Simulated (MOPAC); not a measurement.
# C3H3BBr+ (SMILES BrB[c+]1cc1) at PM6-DH+ (COSMO dichloromethane)

Aim: a geometry optimisation of C3H3BBr+. 

The calculation is run with MOPAC 23.2.5.

5 further runs of the same task are left out: 1 that didn't finish, 4 set aside as unsound or not needed.

**1. The system as given**

C3H3BBr+: 8 atoms, total charge +1, spin state singlet. As SMILES, `BrB[c+]1cc1`. Geometry: relaxed at GFN2-xTB. This is one conformer, not always the lowest. The run starts from this shape.

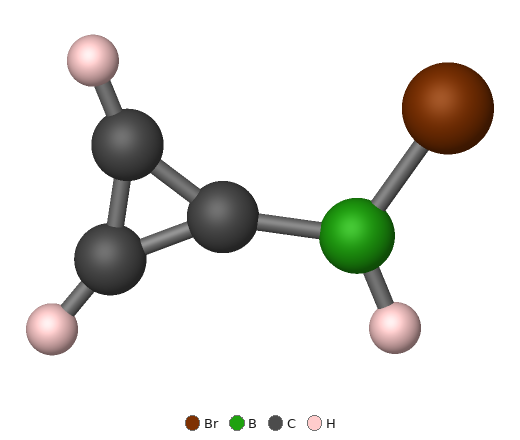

The structure, seen from a chosen angle (bromine brown, boron green, carbon dark grey, hydrogen pink).

**2. A structure relaxation at PM6-DH+ (COSMO dichloromethane)**

Contents of mol.xyz:

```xyz
8
PM6-DH+ optimise
Br    -1.836130     1.307090     1.724500
B     -0.356800     1.361020     0.637290
C      0.062850     0.025160    -0.057100
C      0.913440    -0.703650    -0.885550
C     -0.125910    -1.340260    -0.264870
H      0.273080     2.328580     0.471110
H      1.759980    -0.746110    -1.538330
H     -0.690500    -2.231830    -0.087050
```

Contents of calc.mop:

```
PM6-DH+ GNORM=1 BFGS CYCLES=200 CHARGE=1 EPS=8.93 AUX(PRECISION=6) T=10M THREADS=1
PM6-DH+ optimise

Br -1.83613 1  1.30709 1  1.72450 1
B  -0.35680 1  1.36102 1  0.63729 1
C   0.06285 1  0.02516 1 -0.05710 1
C   0.91344 1 -0.70365 1 -0.88555 1
C  -0.12591 1 -1.34026 1 -0.26487 1
H   0.27308 1  2.32858 1  0.47111 1
H   1.75998 1 -0.74611 1 -1.53833 1
H  -0.69050 1 -2.23183 1 -0.08705 1
```

Run with:

```sh
$ obabel mol.xyz -omop -xk "PM6-DH+ GNORM=1 BFGS CYCLES=200 CHARGE=1 EPS=8.93 AUX(PRECISION=6) T=10M THREADS=1" -O calc.mop
$ mopac calc.mop
```

calc.out:

```text
MOPAC v23.2.5
PM6-DH+ CALCULATION RESULTS
[...]
 *  GNORM      - EXIT WHEN GRADIENT NORM DROPS BELOW 1.000
[...]
           Empirical Formula: C3 H3 Br B  =     8 atoms
      MOLECULAR POINT GROUP   :   Cs
[...]
 CYCLE:     1 TIME:   0.020 TIME LEFT: 10.00M  GRAD.:    17.771 HEAT:  199.9359
[...]
 CYCLE:     9 TIME:   0.039 TIME LEFT: 10.00M  GRAD.:     2.620 HEAT:  199.5905
[...]
     SCF FIELD WAS ACHIEVED
[...]
          FINAL HEAT OF FORMATION =        199.59053 KCAL/MOL =     835.08678 KJ/MOL
          VAN DER WAALS AREA      =        127.00 SQUARE ANGSTROMS
          DIELECTRIC ENERGY       =         -2.43169 EV
          COSMO AREA              =        127.00 SQUARE ANGSTROMS
          COSMO VOLUME            =        114.44 CUBIC ANGSTROMS
          GRADIENT NORM           =          2.61567          =       0.92478 PER ATOM
          IONIZATION POTENTIAL    =         11.480761 EV
          HOMO LUMO ENERGIES (EV) =        -11.481 -2.871
          NO. OF FILLED LEVELS    =         12
          MOLECULAR WEIGHT        =        129.7707         POINT GROUP:  Cs
[...]
                             CARTESIAN COORDINATES
   1   Br       -1.863944018     1.269621162     1.751387590
   2    B       -0.334047102     1.359162098     0.628942945
   3    C        0.073520796     0.007150814    -0.049365649
   4    C        0.923284862    -0.697979344    -0.895199732
   5    C       -0.133905092    -1.351780287    -0.260169758
   6    H        0.294428653     2.343024823     0.427797836
   7    H        1.769828999    -0.726429375    -1.554957522
   8    H       -0.690527169    -2.252260673    -0.074294645
           Empirical Formula: C3 H3 Br B  =     8 atoms
      MOLECULAR POINT GROUP   :   Cs
[...]
              NET ATOMIC CHARGES AND DIPOLE CONTRIBUTIONS
  ATOM NO.   TYPE          CHARGE      No. of ELECS.   s-Pop       p-Pop       d-Pop
    1         Br          -0.152575        7.1526     1.97568     5.17222     0.00467
    2          B           0.410396        2.5896     1.05348     1.53613
    3          C          -0.031619        4.0316     1.22000     2.81162
    4          C           0.078339        3.9217     1.17144     2.75023
    5          C           0.066188        3.9338     1.17148     2.76233
    6          H           0.100930        0.8991     0.89907
    7          H           0.263490        0.7365     0.73651
    8          H           0.264852        0.7351     0.73515
 DIPOLE           X         Y         Z       TOTAL
 POINT-CHG.     7.717    -4.960    -7.162    11.638
 HYBRID        -0.502    -0.978     0.105     1.104
 SUM            7.215    -5.938    -7.057    11.710
[...]
 * JOB ENDED NORMALLY *
[...]
```

Wall time 0.29 s (1 thread of Arm Neoverse N1, shared host).

Step by step:

```
step  energy from the first frame kept (eV)  largest force (eV/Å)
   0                                 0.0000                0.5795
   1                                -0.0079                0.2856
   2                                -0.0102                0.2576
   3                                -0.0132                0.1758
   4                                -0.0145                0.1564
   5                                -0.0145                0.1564
   6                                -0.0149                0.0867
   7                                -0.0150                0.0661
   8                                -0.0150                0.0661
```

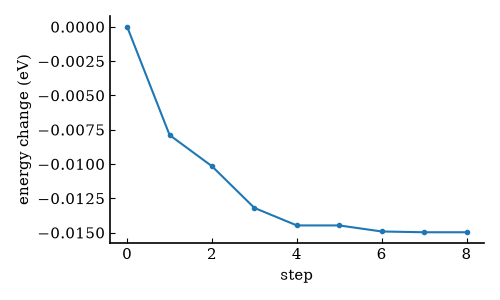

Energy along the run.

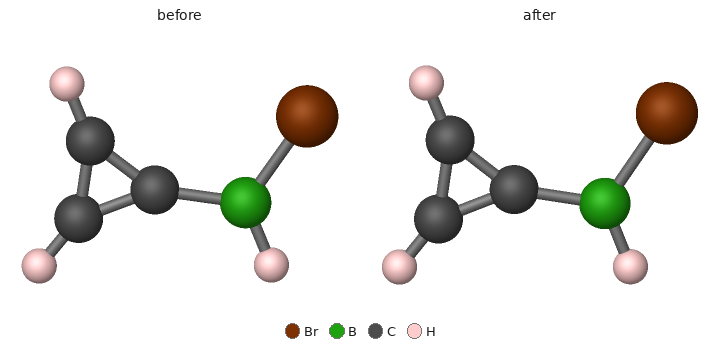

Before and after, at one scale.

After the run. Bond lengths: Br1–B2 1.900 Å, B2–C3 1.567 Å, C3–C4 1.391 Å, C3–C5 1.391 Å, C4–C5 1.396 Å, B2–H6 1.185 Å, C4–H7 1.074 Å, C5–H8 1.075 Å. Some angles: Br1–B2–C3 115.1°, B2–C3–C4 149.3°, B2–C3–C5 150.5°, C4–C3–C5 60.2°, C3–C4–C5 59.9°, C3–C5–C4 59.9°, Br1–B2–H6 124.5°, C3–B2–H6 120.3°, C3–C4–H7 150.3°, C5–C4–H7 149.8°.

**3. Summary of results**

Level: PM6-DH+ (COSMO dichloromethane).

| quantity | value |
| --- | --- |
| HOMO energy | -11.48 eV |
| LUMO energy | -2.87 eV |
| HOMO–LUMO gap | 8.61 eV |
| heat of formation | 199.6 kcal/mol |

What this shows: At the final geometry: Bond lengths: Br1–B2 1.900 Å, B2–C3 1.567 Å, C3–C4 1.391 Å, C3–C5 1.391 Å, C4–C5 1.396 Å, B2–H6 1.185 Å, C4–H7 1.074 Å, C5–H8 1.075 Å. Some angles: Br1–B2–C3 115.1°, B2–C3–C4 149.3°, B2–C3–C5 150.5°, C4–C3–C5 60.2°, C3–C4–C5 59.9°, C3–C5–C4 59.9°, Br1–B2–H6 124.5°, C3–B2–H6 120.3°, C3–C4–H7 150.3°, C5–C4–H7 149.8°. The optimisation stopped short of its gradient threshold. The optimisation took 8 steps and changed the energy by -0.015 eV.
